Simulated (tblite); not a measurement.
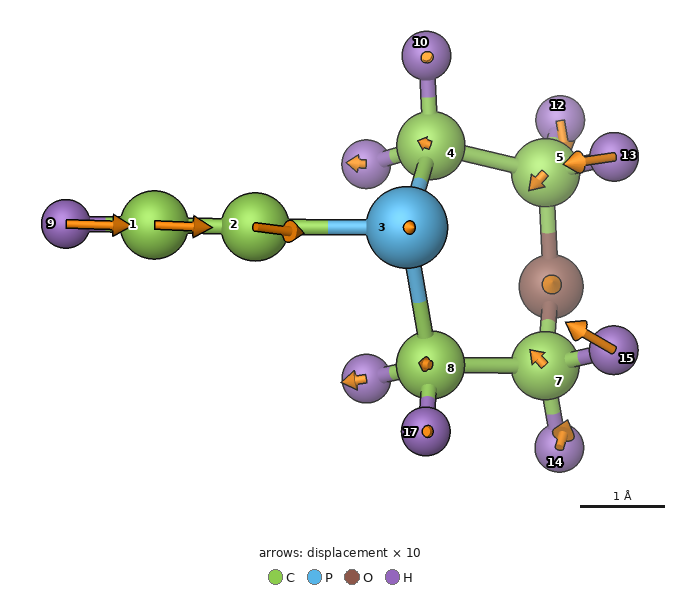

A relaxation of C₆H₉OP. The starting structure is drawn; orange arrows show the displacements, magnified 10 times. The two geometries are superimposed by the best rigid fit.

Style: ball-and-stick. Shown at a tilt.

Computed with GFN2-xTB geometry optimisation, gas phase (tblite). 

Question: Describe the change and its energy.

Answer: Over 25 geometry steps the energy falls by 11.2 kJ/mol. The largest move after the best rigid fit is that of an H atom, 0.081 Å. By element the largest moves are H 0.081 Å, C 0.077 Å, O 0.031 Å, P 0.016 Å. Among the contacts that change: C–P 1.819 → 1.767 Å, C–O 1.439 → 1.407 Å, C–H 1.107 → 1.092 Å, C–H 1.061 → 1.052 Å. Among the angles between lasting bonds that change: C–C–P 178.6° → 174.8°, C–C–H 113.1° → 109.6°, C–C–H 112.1° → 109.6°.

Time and hardware: the GFN2-xTB geometry optimisation behind this (17 atoms in its input) took 0.26 s of wall time on one thread of Intel Xeon Platinum 8375C, with a peak memory of 0.18 GiB. The host was shared with other jobs.
